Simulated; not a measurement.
# BHClO (SMILES O[B]Cl): the energy, rung by rung

BHClO has 4 atoms, charge 0, and is taken as a doublet. As SMILES, `O[B]Cl`. The coordinates come from a PBE0-D4/def2-TZVP relaxation.

```xyz
4

O     0.5456    0.1911   -0.5893
B    -0.4299    0.0656    0.3126
Cl   -0.5572   -1.3232    1.3529
H     0.4970    1.0062   -1.0965
```

Quantity: the energy change with the O1–H4 bond stretched from 0.961 to 1.442 Å, in eV. The values are calculated.

```tsv
level	kind	program	value (eV)	less FCI/STO-3G	CPU time (all runs)
USVWN5/STO-3G	LDA	unnamed code	1.74	-0.02	2 s
UBLYP/STO-3G	GGA	unnamed code	1.47	-0.29	3.3 s
UBHLYP/STO-3G	global hybrid	unnamed code	2.40	+0.64	3.6 s
UHSE06/STO-3G	range-separated hybrid	unnamed code	2.09	+0.33	4.5 s
UB2PLYP/STO-3G	double hybrid	unnamed code	2.13	+0.37	3.8 s
UMP2/STO-3G	perturbation theory	unnamed code	2.61	+0.85	0.34 s
UCCSD(T)/STO-3G	coupled cluster or CI	unnamed code	1.79	+0.03	0.64 s
UCCSDT(Q)/STO-3G	coupled cluster or CI	unnamed code	1.76	0.00	3.1 s
FCI/STO-3G	exact in the basis	unnamed code	1.76	0.00	15 s
```

FCI/STO-3G is exact within its basis and frozen core, so for wave-function methods in that basis the difference is their error; functionals converge differently with the basis, so for them it is only a difference. The first shape isn't each level's own minimum. The values span 1.47 to 2.61 eV. Spin contamination of the reference (⟨S²⟩ at least 0.1 too high) touches UBHLYP/STO-3G, UB2PLYP/STO-3G, UMP2/STO-3G, UCCSD(T)/STO-3G, UCCSDT(Q)/STO-3G. All rows use very small basis sets, so none should be taken for the real molecule's value. In so small a basis fixed costs decide the times, and correlated methods can beat functionals. Times are those of the runs behind each value, whatever else they computed, on shared processors: orders of magnitude only.

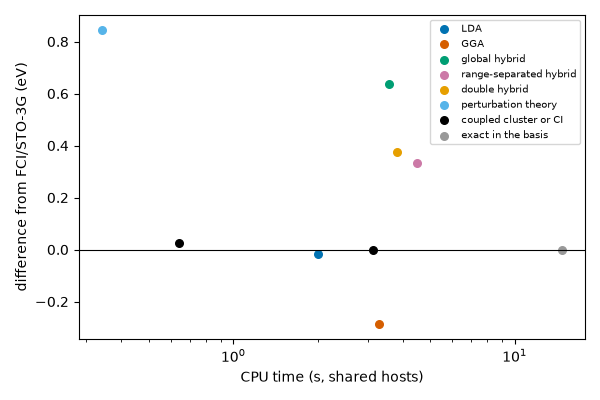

Difference from FCI/STO-3G against processor time, one point a level.

Hardware used for the timed runs behind this: one thread of Arm Neoverse V1. The hosts were shared with other jobs. The program was a development build.
